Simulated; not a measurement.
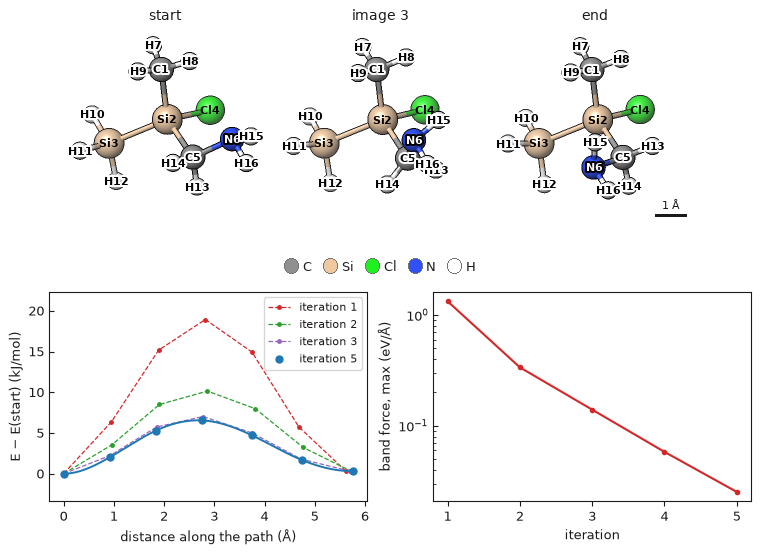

NEB run on C2H10ClNSi2. Images are numbered from 0 (start) to 6 (end). The plot follows the band through its iterations. The picture is a ball-and-stick view, seen at a tilt.

Method: RKS B3LYP/STO-3G. Set-up: 5 movable images; climbing image; force threshold 0.03 eV/Å; iteration limit 60; starting path by image-dependent pair potential.

Q: How did the profile develop, and is the result final?

A: The result is final at these settings. The band converged in 5 iterations. The largest component of the band force went from 1.3 to 0.025 eV/Å. The climbing image converged on the top of the path. Its vibrational analysis gives one imaginary mode (60i cm⁻¹), as a transition state must have. The first iteration put the highest image at 18.9 kJ/mol. The highest point, image 3, lies 6.5 kJ/mol above the start and 6.2 kJ/mol above the end; the end is at +0.3 kJ/mol relative to the start.

Limits of the set-up: STO-3G is a minimal basis, so the numbers are rough.

Wall time of the runs: B3LYP/STO-3G path search (16 atoms), 1.8 min; B3LYP/STO-3G vibrational analysis, 4 min. They ran on one thread of Intel Xeon Platinum 8488C (Sapphire Rapids). The times give a sense of scale, and aren't a controlled comparison. The hosts were shared, so the times are rough. The program was a development build.
